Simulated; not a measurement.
# BAs: how the settings move a single-point run

Question: which choices in the input matter for BAs? The cell is built on a prototype (CsCl type) and needn't be the phase found in nature.

Computed with an electronic-structure code (reference: DFT, r2SCAN, plane waves, PAW, unless a step's input says otherwise).

13 further runs of the same task are left out: 6 for a known fault of the program, 7 that didn't finish.

## (1) Starting point

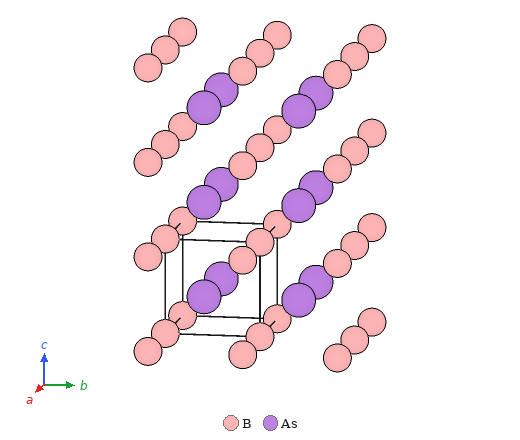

Start, viewed slightly off an axis; boron pink, arsenic purple. 2×2×3 cells are drawn. Atoms on the faces are drawn again on the opposite ones.

As a file:

```
CELL_PARAMETERS angstrom
2.92516 0.00000 0.00000
0.00000 2.92516 0.00000
0.00000 0.00000 2.92516
ATOMIC_POSITIONS crystal
B 0.00000 0.00000 0.00000
As 0.50000 0.50000 0.50000
```

## (2) The reference run

Contents of input.yaml:

```yaml
crystal:
  lattice:
    - [2.9251576879, 0.0, 0.0]
    - [0.0, 2.9251576879, 0.0]
    - [0.0, 0.0, 2.9251576879]
  atoms:
    - { symbol: B, position: [0.0, 0.0, 0.0] }
    - { symbol: As, position: [0.5, 0.5, 0.5] }
kpoints:
  mp_grid: { grid: [6, 6, 6] }
hamiltonian:
  xc: r2scan
scf:
  occupations: { method: fermi_dirac, width: 0.02 }
  n_extra_bands: 4
output:
  forces: true
  stress: true
  eigenvalues: true
  write_density: true
  write_potential: true
  elf: true
  volumetric_format: npy
```

Started as:

```console
$ dft run input.yaml --threads 4 --pin off --max-ram 3686MiB --backend cpu --events-out ev --progress --plain --runs-dir out
```

Output, cut to the lines that bear on the results:

```text
Warning: RAYON_NUM_THREADS=4 ignored (pool sized by the plan → 4); use --threads N
scf.n_extra_bands = 4 over 9 filled bands (N_el = 18.0): the run solves 13 bands
[...]
Pseudopotentials: kind: paw
Pseudopotential: B, paw, valence charge 3, recommended cutoff 500 eV (meta_gga), B.paw
Pseudopotential: As, paw, valence charge 15, recommended cutoff 500 eV (meta_gga), As.paw
Functional definition: r2SCAN
[...]
Crystal: 2 atoms, lattice volume = 25.029 Å³
Basis set: ecut = 500 eV, 619 PW (Γ), exchange–correlation on 96×96×96 points (64 copies of the dense FFT grid, shifted against one another)
Bands: 13, of which v1, the nominal top of the filled ones, is band 9 counted from 1 (8 counted from 0)
Symmetry: 48 space group operations
Space group: Pm-3m (ITA 221), of the structure as read, at distance tolerance 2.9e-5 Å
k-points: 20 of 216
[...]
SCF iter   1: F=—  HF=-5017.754490 eV  |F-HF|=—  |Δ(HF+E_count)|=         —  Δρ=1.00e-2  dr2=4.43e-2  dr2_τ=1.47e-2  ethr=1.77e-3  ⟨swp⟩=5.7  Hψ=1354  notcnv=0
[...]
SCF iter   6: F=-5017.771047 eV  HF=-5017.771047 eV  |F-HF|=3.21e-9  |Δ(HF+E_count)|=   1.11e-7  Δρ=1.13e-5  dr2=3.29e-8  dr2_τ=4.42e-10  ethr=5.56e-10  ⟨swp⟩=8.3  Hψ=1743  notcnv=0
[...]
SCF converged after 6 iterations
Free energy (F): -5017.771047 eV
[...]
E sigma→0 (E₀):  -5017.770511 eV
Entropy (-TS):   -0.001073 eV (-0.536 meV/atom)
Fermi energy:    12.757406 eV
[...]
--- Forces (eV/Å), atoms counted from 1 ---
  atom   1  B     -0.00000000     0.00000000    -0.00000000
  atom   2  As     0.00000000    -0.00000000    -0.00000000
[...]
--- Stress (GPa, compression-positive) ---
        1.982295       0.000000       0.000000
        0.000000       1.982295      -0.000000
        0.000000      -0.000000       1.982295
  P = ⅓ Tr σ = 1.9823 GPa (19.823 kbar)
--- Band table (eV; the first three rows and the last of 20) ---
  k-point 0: bands = ["-24.3356", "-24.3356", "-24.2829", "-24.2829", "-24.2829", "-3.9884", "11.7603", "11.7603", "11.7603", "12.6248", "18.8093", "18.8093", "22.8104"]
[...]
```

It took 1.5 s on 4 threads of an x86-64 CPU, shared host; peak memory 0.38 GiB.

## (3) Changed: occupations.width 0.2

input.yaml, as its differences from that of step 2:

```diff
@@ -13,3 +13,3 @@
 scf:
-  occupations: { method: fermi_dirac, width: 0.02 }
+  occupations: { method: fermi_dirac, width: 0.2 }
   n_extra_bands: 4
@@ -19,5 +19 @@
   eigenvalues: true
-  write_density: true
-  write_potential: true
-  elf: true
-  volumetric_format: npy
```

Started as:

```console
$ dft run input.yaml --threads 4 --pin off --max-ram 3686MiB --backend cpu --events-out ev --progress --plain --runs-dir out
```

Output, cut to the lines that bear on the results:

```text
Warning: RAYON_NUM_THREADS=4 ignored (pool sized by the plan → 4); use --threads N
scf.n_extra_bands = 4 over 9 filled bands (N_el = 18.0): the run solves 13 bands
[...]
Pseudopotentials: kind: paw
Pseudopotential: B, paw, valence charge 3, recommended cutoff 500 eV (meta_gga), B.paw
Pseudopotential: As, paw, valence charge 15, recommended cutoff 500 eV (meta_gga), As.paw
Functional definition: r2SCAN
[...]
Crystal: 2 atoms, lattice volume = 25.029 Å³
Basis set: ecut = 500 eV, 619 PW (Γ), exchange–correlation on 96×96×96 points (64 copies of the dense FFT grid, shifted against one another)
Bands: 13, of which v1, the nominal top of the filled ones, is band 9 counted from 1 (8 counted from 0)
Symmetry: 48 space group operations
Space group: Pm-3m (ITA 221), of the structure as read, at distance tolerance 2.9e-5 Å
k-points: 20 of 216
[...]
SCF iter   1: F=—  HF=-5017.800061 eV  |F-HF|=—  |Δ(HF+E_count)|=         —  Δρ=8.50e-3  dr2=3.21e-2  dr2_τ=1.47e-2  ethr=1.77e-3  ⟨swp⟩=5.0  Hψ=1289  notcnv=0
[...]
SCF iter   6: F=-5017.819569 eV  HF=-5017.819569 eV  |F-HF|=4.22e-9  |Δ(HF+E_count)|=   7.88e-7  Δρ=4.89e-6  dr2=5.55e-9  dr2_τ=2.25e-10  ethr=5.56e-10  ⟨swp⟩=4.9  Hψ=1144  notcnv=0
[...]
SCF converged after 6 iterations
Free energy (F): -5017.819569 eV
[...]
E sigma→0 (E₀):  -5017.771735 eV
Entropy (-TS):   -0.095667 eV (-47.834 meV/atom)
Fermi energy:    12.715931 eV
[...]
--- Forces (eV/Å), atoms counted from 1 ---
  atom   1  B     -0.00000000     0.00000000     0.00000000
  atom   2  As     0.00000000    -0.00000000    -0.00000000
[...]
--- Stress (GPa, compression-positive) ---
        2.079768      -0.000000      -0.000000
        0.000000       2.079768       0.000000
        0.000000       0.000000       2.079768
  P = ⅓ Tr σ = 2.0798 GPa (20.798 kbar)
--- Band table (eV; the first three rows and the last of 20) ---
  k-point 0: bands = ["-24.3868", "-24.3868", "-24.3343", "-24.3343", "-24.3343", "-3.9986", "11.7650", "11.7650", "11.7650", "12.6317", "18.7956", "18.7956", "22.8197"]
[...]
```

It took 1.5 s on 4 threads of an x86-64 CPU, shared host; peak memory 0.38 GiB.

Changing the smearing moves the energy by -0.6 meV/atom (σ→0 values).

## (4) Variant: ecutwfc 300

input.yaml, as its differences from that of step 2:

```diff
@@ -19,5 +19,3 @@
   eigenvalues: true
-  write_density: true
-  write_potential: true
-  elf: true
-  volumetric_format: npy
+basis:
+  ecutwfc: 300
```

Started as:

```console
$ dft run input.yaml --threads 4 --pin off --max-ram 3686MiB --backend cpu --events-out ev --progress --plain --runs-dir out
```

Output, cut to the lines that bear on the results:

```text
Warning: basis.ecutwfc = 300 eV is below the records' recommended 500 eV, and the density's cutoff is lower with it unless basis.ecutrho_ratio is high enough to keep the records' density cutoff: compare with a run at a higher cutoff
Warning: RAYON_NUM_THREADS=4 ignored (pool sized by the plan → 4); use --threads N
scf.n_extra_bands = 4 over 9 filled bands (N_el = 18.0): the run solves 13 bands
[...]
Pseudopotentials: kind: paw
Pseudopotential: B, paw, valence charge 3, recommended cutoff 500 eV (meta_gga), B.paw
Pseudopotential: As, paw, valence charge 15, recommended cutoff 500 eV (meta_gga), As.paw
Functional definition: r2SCAN
[...]
Crystal: 2 atoms, lattice volume = 25.029 Å³
Basis set: ecut = 300 eV, 305 PW (Γ), exchange–correlation on 72×72×72 points (64 copies of the dense FFT grid, shifted against one another)
Bands: 13, of which v1, the nominal top of the filled ones, is band 9 counted from 1 (8 counted from 0)
Symmetry: 48 space group operations
Space group: Pm-3m (ITA 221), of the structure as read, at distance tolerance 2.9e-5 Å
k-points: 20 of 216
[...]
SCF iter   1: F=—  HF=-5017.652194 eV  |F-HF|=—  |Δ(HF+E_count)|=         —  Δρ=1.03e-2  dr2=4.51e-2  dr2_τ=1.39e-2  ethr=1.77e-3  ⟨swp⟩=5.2  Hψ=1316  notcnv=0
[...]
SCF iter   6: F=-5017.671890 eV  HF=-5017.671890 eV  |F-HF|=2.58e-9  |Δ(HF+E_count)|=   2.50e-7  Δρ=6.26e-6  dr2=1.40e-8  dr2_τ=2.82e-10  ethr=4.22e-10  ⟨swp⟩=2.6  Hψ=903  notcnv=0
[...]
SCF converged after 6 iterations
Free energy (F): -5017.671890 eV
[...]
E sigma→0 (E₀):  -5017.671355 eV
Entropy (-TS):   -0.001070 eV (-0.535 meV/atom)
Fermi energy:    12.764204 eV
[...]
--- Forces (eV/Å), atoms counted from 1 ---
  atom   1  B     -0.00000000    -0.00000000     0.00000000
  atom   2  As     0.00000000    -0.00000000    -0.00000000
[...]
--- Stress (GPa, compression-positive) ---
        2.442120       0.000000       0.000000
        0.000000       2.442120       0.000000
       -0.000000       0.000000       2.442120
  P = ⅓ Tr σ = 2.4421 GPa (24.421 kbar)
--- Band table (eV; the first three rows and the last of 20) ---
  k-point 0: bands = ["-24.4733", "-24.4733", "-24.4223", "-24.4223", "-24.4223", "-3.9887", "11.7686", "11.7686", "11.7686", "12.6143", "18.8357", "18.8357", "22.8182"]
[...]
```

Wall time 1.1 s (4 threads of an x86-64 CPU, shared host); peak memory 0.32 GiB.

Changing the cutoff moves the energy by +49.6 meV/atom, and the pressure goes from 2.0 to 2.4 GPa. The lower cutoff gives the higher energy: the smaller basis describes the state less well. The log warns that the cutoff is under what these potentials recommend, so the shift is basis error.

## (5) Changing settings: dispersion rvv10

input.yaml, as its differences from that of step 2:

```diff
@@ -12,2 +12,3 @@
   xc: r2scan
+  dispersion: rvv10
 scf:
@@ -19,5 +20 @@
   eigenvalues: true
-  write_density: true
-  write_potential: true
-  elf: true
-  volumetric_format: npy
```

Started as:

```console
$ dft run input.yaml --threads 4 --pin off --max-ram 3686MiB --backend cpu --events-out ev --progress --plain --runs-dir out
```

Output, cut to the lines that bear on the results:

```text
Warning: RAYON_NUM_THREADS=4 ignored (pool sized by the plan → 4); use --threads N
scf.n_extra_bands = 4 over 9 filled bands (N_el = 18.0): the run solves 13 bands
[...]
Pseudopotentials: kind: paw
Pseudopotential: B, paw, valence charge 3, recommended cutoff 500 eV (meta_gga), B.paw
Pseudopotential: As, paw, valence charge 15, recommended cutoff 500 eV (meta_gga), As.paw
Functional definition: r2SCAN+rVV10
[...]
Crystal: 2 atoms, lattice volume = 25.029 Å³
Basis set: ecut = 500 eV, 619 PW (Γ), exchange–correlation on 96×96×96 points (64 copies of the dense FFT grid, shifted against one another)
Bands: 13, of which v1, the nominal top of the filled ones, is band 9 counted from 1 (8 counted from 0)
Symmetry: 48 space group operations
Space group: Pm-3m (ITA 221), of the structure as read, at distance tolerance 2.9e-5 Å
k-points: 20 of 216
[...]
rVV10 density: all electrons in the spheres
[...]
SCF iter   6: F=-5016.493466 eV  HF=-5016.493466 eV  |F-HF|=8.79e-10  |Δ(HF+E_count)|=   2.37e-8  Δρ=5.57e-6  dr2=7.90e-9  dr2_τ=1.02e-10  ethr=5.56e-10  ⟨swp⟩=5.4  Hψ=1157  notcnv=0
[...]
SCF converged after 6 iterations
Free energy (F): -5016.493466 eV
[...]
E sigma→0 (E₀):  -5016.492928 eV
Entropy (-TS):   -0.001074 eV (-0.537 meV/atom)
Fermi energy:    12.750368 eV
[...]
--- Forces (eV/Å), atoms counted from 1 ---
  atom   1  B     -0.00000000     0.00000000    -0.00000000
  atom   2  As     0.00000000    -0.00000000    -0.00000000
[...]
--- Stress (GPa, compression-positive) ---
        1.184283       0.000000      -0.000000
        0.000000       1.184283       0.000000
        0.000000       0.000000       1.184283
  P = ⅓ Tr σ = 1.1843 GPa (11.843 kbar)
--- Band table (eV; the first three rows and the last of 20) ---
  k-point 0: bands = ["-24.3116", "-24.3116", "-24.2589", "-24.2589", "-24.2589", "-4.0005", "11.7529", "11.7529", "11.7529", "12.6235", "18.7875", "18.7875", "22.8096"]
[...]
```

It took 2.1 s on 4 threads of an x86-64 CPU, shared host; peak memory 0.39 GiB.

Changing the dispersion term moves the energy by +638.8 meV/atom, and the pressure goes from 2.0 to 1.2 GPa.

## (6) Changed: xc_grid 3

input.yaml, as its differences from that of step 2:

```diff
@@ -19,5 +19,3 @@
   eigenvalues: true
-  write_density: true
-  write_potential: true
-  elf: true
-  volumetric_format: npy
+basis:
+  xc_grid: 3
```

Started as:

```console
$ dft run input.yaml --threads 4 --pin off --max-ram 3686MiB --backend cpu --events-out ev --progress --plain --runs-dir out
```

Output, cut to the lines that bear on the results:

```text
Warning: RAYON_NUM_THREADS=4 ignored (pool sized by the plan → 4); use --threads N
scf.n_extra_bands = 4 over 9 filled bands (N_el = 18.0): the run solves 13 bands
[...]
Pseudopotentials: kind: paw
Pseudopotential: B, paw, valence charge 3, recommended cutoff 500 eV (meta_gga), B.paw
Pseudopotential: As, paw, valence charge 15, recommended cutoff 500 eV (meta_gga), As.paw
Functional definition: r2SCAN
[...]
Crystal: 2 atoms, lattice volume = 25.029 Å³
Basis set: ecut = 500 eV, 619 PW (Γ), exchange–correlation on 72×72×72 points (27 copies of the dense FFT grid, shifted against one another)
Bands: 13, of which v1, the nominal top of the filled ones, is band 9 counted from 1 (8 counted from 0)
Symmetry: 48 space group operations
Space group: Pm-3m (ITA 221), of the structure as read, at distance tolerance 2.9e-5 Å
k-points: 20 of 216
[...]
SCF iter   1: F=—  HF=-5017.754481 eV  |F-HF|=—  |Δ(HF+E_count)|=         —  Δρ=1.00e-2  dr2=4.43e-2  dr2_τ=1.47e-2  ethr=1.77e-3  ⟨swp⟩=5.7  Hψ=1354  notcnv=0
[...]
SCF iter   6: F=-5017.771041 eV  HF=-5017.771041 eV  |F-HF|=3.19e-9  |Δ(HF+E_count)|=   1.10e-7  Δρ=1.13e-5  dr2=3.29e-8  dr2_τ=4.42e-10  ethr=5.56e-10  ⟨swp⟩=5.4  Hψ=1172  notcnv=0
[...]
SCF converged after 6 iterations
Free energy (F): -5017.771041 eV
[...]
E sigma→0 (E₀):  -5017.770505 eV
Entropy (-TS):   -0.001073 eV (-0.536 meV/atom)
Fermi energy:    12.757408 eV
[...]
--- Forces (eV/Å), atoms counted from 1 ---
  atom   1  B     -0.00000000     0.00000000     0.00000000
  atom   2  As     0.00000000    -0.00000000    -0.00000000
[...]
--- Stress (GPa, compression-positive) ---
        1.982312      -0.000000       0.000000
        0.000000       1.982312       0.000000
        0.000000       0.000000       1.982312
  P = ⅓ Tr σ = 1.9823 GPa (19.823 kbar)
--- Band table (eV; the first three rows and the last of 20) ---
  k-point 0: bands = ["-24.3356", "-24.3356", "-24.2829", "-24.2829", "-24.2829", "-3.9884", "11.7603", "11.7603", "11.7603", "12.6248", "18.8093", "18.8093", "22.8104"]
[...]
```

Run time: 1.3 s. Hardware: 4 threads of an x86-64 CPU, shared host; peak memory 0.35 GiB.

Changing the numerical grids leaves the energy as it was (0.0 meV/atom).

## (7) Variant: preconditioner kerker

input.yaml, as its differences from that of step 2:

```diff
@@ -15,2 +15,3 @@
   n_extra_bands: 4
+  mixing: { preconditioner: kerker }
 output:
@@ -19,5 +20 @@
   eigenvalues: true
-  write_density: true
-  write_potential: true
-  elf: true
-  volumetric_format: npy
```

Started as:

```console
$ dft run input.yaml --threads 4 --pin off --max-ram 3686MiB --backend cpu --events-out ev --progress --plain --runs-dir out
```

Output, cut to the lines that bear on the results:

```text
Warning: RAYON_NUM_THREADS=4 ignored (pool sized by the plan → 4); use --threads N
scf.n_extra_bands = 4 over 9 filled bands (N_el = 18.0): the run solves 13 bands
[...]
Pseudopotentials: kind: paw
Pseudopotential: B, paw, valence charge 3, recommended cutoff 500 eV (meta_gga), B.paw
Pseudopotential: As, paw, valence charge 15, recommended cutoff 500 eV (meta_gga), As.paw
Functional definition: r2SCAN
[...]
Crystal: 2 atoms, lattice volume = 25.029 Å³
Basis set: ecut = 500 eV, 619 PW (Γ), exchange–correlation on 96×96×96 points (64 copies of the dense FFT grid, shifted against one another)
Bands: 13, of which v1, the nominal top of the filled ones, is band 9 counted from 1 (8 counted from 0)
Symmetry: 48 space group operations
Space group: Pm-3m (ITA 221), of the structure as read, at distance tolerance 2.9e-5 Å
k-points: 20 of 216
[...]
SCF iter   1: F=—  HF=-5017.754490 eV  |F-HF|=—  |Δ(HF+E_count)|=         —  Δρ=1.00e-2  dr2=4.43e-2  dr2_τ=1.47e-2  ethr=1.77e-3  ⟨swp⟩=5.7  Hψ=1354  notcnv=0
[...]
SCF iter   6: F=-5017.771047 eV  HF=-5017.771047 eV  |F-HF|=3.41e-8  |Δ(HF+E_count)|=   1.01e-5  Δρ=2.12e-5  dr2=7.53e-8  dr2_τ=7.95e-9  ethr=5.56e-10  ⟨swp⟩=4.1  Hψ=1242  notcnv=0
[...]
SCF converged after 6 iterations
Free energy (F): -5017.771047 eV
[...]
E sigma→0 (E₀):  -5017.770510 eV
Entropy (-TS):   -0.001073 eV (-0.537 meV/atom)
Fermi energy:    12.757406 eV
[...]
--- Forces (eV/Å), atoms counted from 1 ---
  atom   1  B     -0.00000000     0.00000000    -0.00000000
  atom   2  As     0.00000000     0.00000000    -0.00000000
[...]
--- Stress (GPa, compression-positive) ---
        1.982881      -0.000000       0.000000
       -0.000000       1.982881       0.000000
        0.000000       0.000000       1.982881
  P = ⅓ Tr σ = 1.9829 GPa (19.829 kbar)
--- Band table (eV; the first three rows and the last of 20) ---
  k-point 0: bands = ["-24.3350", "-24.3350", "-24.2823", "-24.2823", "-24.2823", "-3.9886", "11.7603", "11.7603", "11.7603", "12.6247", "18.8092", "18.8092", "22.8103"]
[...]
```

It took 1.2 s on 4 threads of an x86-64 CPU, shared host; peak memory 0.38 GiB.

Energy and cycle count are those of the reference, so the change (mixing) left the result and the number of cycles as they were.

## (8) Changed: occupations.method gaussian, occupations.width 0.2

input.yaml, as its differences from that of step 2:

```diff
@@ -13,3 +13,3 @@
 scf:
-  occupations: { method: fermi_dirac, width: 0.02 }
+  occupations: { method: gaussian, width: 0.2 }
   n_extra_bands: 4
@@ -19,5 +19 @@
   eigenvalues: true
-  write_density: true
-  write_potential: true
-  elf: true
-  volumetric_format: npy
```

Started as:

```console
$ dft run input.yaml --threads 4 --pin off --max-ram 3686MiB --backend cpu --events-out ev --progress --plain --runs-dir out
```

Output, cut to the lines that bear on the results:

```text
Warning: RAYON_NUM_THREADS=4 ignored (pool sized by the plan → 4); use --threads N
scf.n_extra_bands = 4 over 9 filled bands (N_el = 18.0): the run solves 13 bands
[...]
Pseudopotentials: kind: paw
Pseudopotential: B, paw, valence charge 3, recommended cutoff 500 eV (meta_gga), B.paw
Pseudopotential: As, paw, valence charge 15, recommended cutoff 500 eV (meta_gga), As.paw
Functional definition: r2SCAN
[...]
Crystal: 2 atoms, lattice volume = 25.029 Å³
Basis set: ecut = 500 eV, 619 PW (Γ), exchange–correlation on 96×96×96 points (64 copies of the dense FFT grid, shifted against one another)
Bands: 13, of which v1, the nominal top of the filled ones, is band 9 counted from 1 (8 counted from 0)
Symmetry: 48 space group operations
Space group: Pm-3m (ITA 221), of the structure as read, at distance tolerance 2.9e-5 Å
k-points: 20 of 216
[...]
SCF iter   1: F=—  HF=-5017.761498 eV  |F-HF|=—  |Δ(HF+E_count)|=         —  Δρ=9.00e-3  dr2=3.60e-2  dr2_τ=1.47e-2  ethr=1.77e-3  ⟨swp⟩=5.0  Hψ=1289  notcnv=0
[...]
SCF iter   6: F=-5017.779858 eV  HF=-5017.779858 eV  |F-HF|=2.68e-9  |Δ(HF+E_count)|=   7.47e-7  Δρ=5.38e-6  dr2=6.85e-9  dr2_τ=2.66e-10  ethr=5.56e-10  ⟨swp⟩=5.3  Hψ=1173  notcnv=0
[...]
SCF converged after 6 iterations
Free energy (F): -5017.779858 eV
[...]
E sigma→0 (E₀):  -5017.771727 eV
Entropy (-TS):   -0.016261 eV (-8.131 meV/atom)
Fermi energy:    12.730609 eV
[...]
--- Forces (eV/Å), atoms counted from 1 ---
  atom   1  B     -0.00000000     0.00000000    -0.00000000
  atom   2  As     0.00000000    -0.00000000     0.00000000
[...]
--- Stress (GPa, compression-positive) ---
        2.119970       0.000000      -0.000000
        0.000000       2.119970       0.000000
        0.000000       0.000000       2.119970
  P = ⅓ Tr σ = 2.1200 GPa (21.200 kbar)
--- Band table (eV; the first three rows and the last of 20) ---
  k-point 0: bands = ["-24.3649", "-24.3649", "-24.3123", "-24.3123", "-24.3123", "-3.9948", "11.7637", "11.7637", "11.7637", "12.6286", "18.8000", "18.8000", "22.8163"]
[...]
```

Wall time 1.6 s (4 threads of an x86-64 CPU, shared host); peak memory 0.38 GiB.

Changing the smearing moves the energy by -0.6 meV/atom (σ→0 values).

## (9) Side by side

| run | ending | energy change | pressure (GPa) | gap (eV) | force (eV/Å) | cycles | time |
| --- | --- | --- | --- | --- | --- | --- | --- |
| reference | converged | 0 | 2.0 | 0.00 | 0.00 | 6 | 1.5 s |
| 1: occupations.width 0.2 | converged | -0.6 meV/atom (σ→0) | 2.1 | 0.00 | 0.00 | 6 | 1.5 s |
| 2: ecutwfc 300 | converged | +49.6 meV/atom | 2.4 | 0.00 | 0.00 | 6 | 1.1 s |
| 3: dispersion rvv10 | converged | +638.8 meV/atom (offset of the dispersion model) | 1.2 | 0.00 | 0.00 | 6 | 2.1 s |
| 4: xc_grid 3 | converged | 0.0 meV/atom | 2.0 | 0.00 | 0.00 | 6 | 1.3 s |
| 5: preconditioner kerker | converged | 0.0 meV/atom | 2.0 | 0.00 | 0.00 | 6 | 1.2 s |
| 6: occupations.method gaussian, occupations.width 0.2 | converged | -0.6 meV/atom (σ→0) | 2.1 | 0.00 | 0.00 | 6 | 1.6 s |

Times don't compare one to one where runs were asked for different outputs or read a saved state (see the inputs); cycles may leave out searches for a lower state.

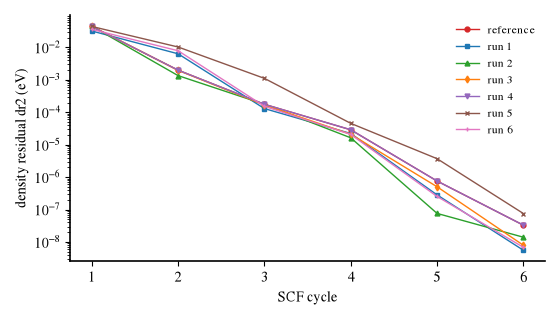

Residual by cycle in the longest SCF loop of each run; runs are numbered as in the table.

**Reading.** Run 2 ran under the cutoff that the potentials recommend, as the log warns, so basis error is mixed into its values, and swamps them where the cutoff is far short.
